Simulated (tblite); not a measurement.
Frequency calculation of AlHClF2 (charge −1)

The run: frequency calculation of AlHClF2, charge −1. Method and program: GFN2-xTB harmonic vibrations, gas phase (tblite 0.8.0).

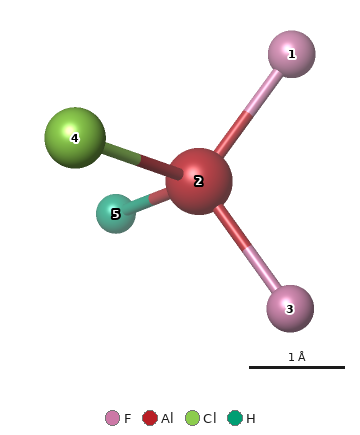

Figure 1. The structure (ball-and-stick view, seen at an oblique angle; atoms are numbered from 1 in the order of the input). Sticks mark near contacts.

Summary

| quantity | value |
| --- | --- |
| outcome | converged |
| total energy | −438.3373 eV |
| zero-point energy | 7.6150 kcal/mol |
| hardware | 1 CPU thread, shared host |
| peak memory | 0.34 GiB |

The input
```
{"job": {"kind": "ir", "xc": "GFN2-xTB", "basis": "xTB"}, "charge": -1, "multiplicity": 1}
F     -0.905023    -1.357507     0.054333
Al     0.046415    -0.110445    -0.586979
F     -0.850474     1.324084    -0.685760
Cl     1.764894     0.188424     0.615680
H      0.531161    -0.511573    -1.999727
```

The first line tells a small driver script what to run in tblite; the rest is the geometry in Å.

Command:
```bash
OMP_NUM_THREADS=1 python <driver script> task.json out
```

What the program printed
```
mode    cm-1     km/mol
  1     144.2      1.87
  2     171.2     11.90
  3     233.2     22.64
  4     411.1     47.80
  5     611.8     32.66
  6     614.7     34.20
  7     667.7    527.32
  8     716.8    298.14
  9    1756.0    286.49
ZPE 31.860  H(298)-E 48.628  G(298)-E -45.661 kJ/mol  S 316.25 J/(mol K)
```

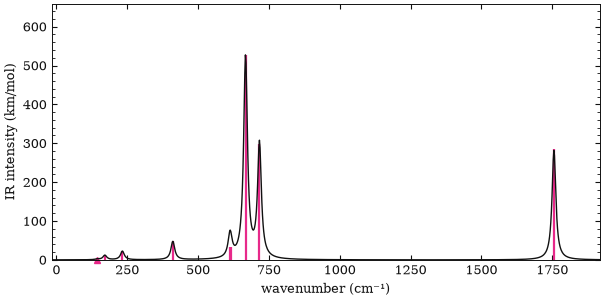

Figure 2. Harmonic infrared spectrum, unscaled: sticks (degenerate modes added up, dark ones marked on the axis) with a Lorentzian envelope of 16 cm⁻¹ full width, scaled to the tallest stick. 9 modes from 144 to 1756 cm⁻¹, none imaginary. The strongest line is at 668 cm⁻¹ (527 km/mol). All modes, in cm⁻¹ (km/mol): 144 (1.9), 171 (11.9), 233 (23), 411 (48), 612 (33), 615 (34), 668 (527), 717 (298), 1756 (286).

The GFN2-xTB harmonic vibrations run behind this (5 atoms in its input) took 0.12 s of wall time on one thread of Arm Neoverse V1. The machine was shared with other jobs, which can slow a run.
